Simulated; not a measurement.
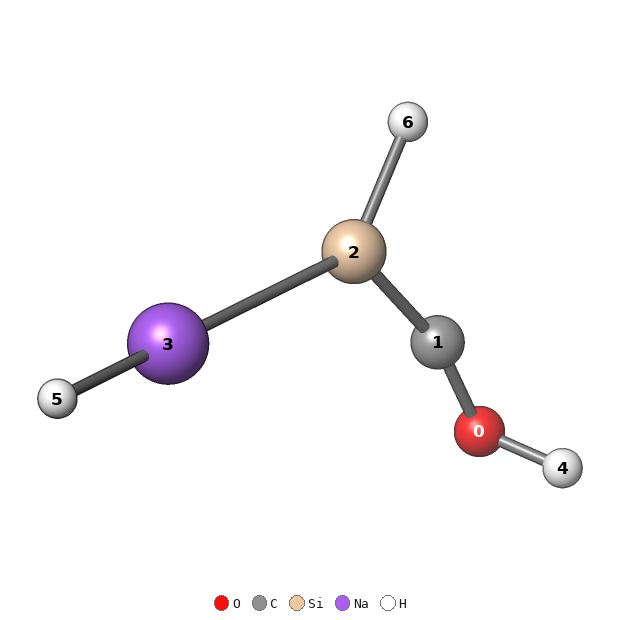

Starting geometry of the run. Atoms are numbered from 0, in the order of the input.

Input file:

```yaml
crystal:
  periodic: [false, false, false]
  atoms:
    - {symbol: O, position_ang: [0.090328, 1.369027, -1.176223]}
    - {symbol: C, position_ang: [0.307817, 0.731650, -0.081364]}
    - {symbol: Si, position_ang: [0.298131, -0.376265, 1.228965]}
    - {symbol: Na, position_ang: [-0.816348, -3.216753, 1.309051]}
    - {symbol: H, position_ang: [0.839151, 1.271072, -1.815920]}
    - {symbol: H, position_ang: [-1.420038, -5.050848, 1.371331]}
    - {symbol: H, position_ang: [1.022718, 0.538713, 2.204087]}
basis:
  gaussian: {orbitals: def2-TZVP}
hamiltonian: {xc: pbe0, dispersion: d4}
relax: {f_tol: 0.005, max_steps: 200}
```

Command:

```sh
dft run in.yaml --threads 2 --pin off --events-out ev --progress --plain --max-ram 4352MiB
```

Output (its end):

```
mean field -15417.08875140 eV, -566.5675615359 hartree, gradient 9.1e-6 eV, S^2 0.000000; 1 other end points of the search recorded, 0 dependent functions left out
the calculation of the forces begins
reference -15417.08879358 eV, -566.5675630861 hartree; 21, 21 occupied and 128, 128 virtual orbitals, 1017 factors
Total energy: -15417.21470769 eV, -566.5721903442 hartree
Atom 0 at     0.615495     0.264630    -0.608089 Å, force    -0.003445    -0.002581     0.001770 eV/Å
Atom 1 at     0.271074    -0.132201     0.653245 Å, force     0.004085     0.002783    -0.001229 eV/Å
Atom 2 at    -1.115165    -1.129250     1.208119 Å, force    -0.000951    -0.000330     0.000192 eV/Å
Atom 3 at     1.195899    -2.437403     1.842477 Å, force     0.000001    -0.000370     0.000080 eV/Å
Atom 4 at     0.004464    -0.182739    -1.206949 Å, force     0.001396     0.001179    -0.000754 eV/Å
Atom 5 at    -1.546277    -1.537420    -0.212452 Å, force    -0.000004    -0.000177     0.000051 eV/Å
Atom 6 at     0.896269     0.420979     1.363577 Å, force    -0.001081    -0.000505    -0.000110 eV/Å
Dipole moment:     1.124347    -0.880722     0.333023 e Å
```

The PBE0-D4/def2-TZVP run behind this (7 atoms in its input) took 2.4 min (wall time) on 2 threads of Arm Neoverse V2. The host was shared, and the program was a development build.
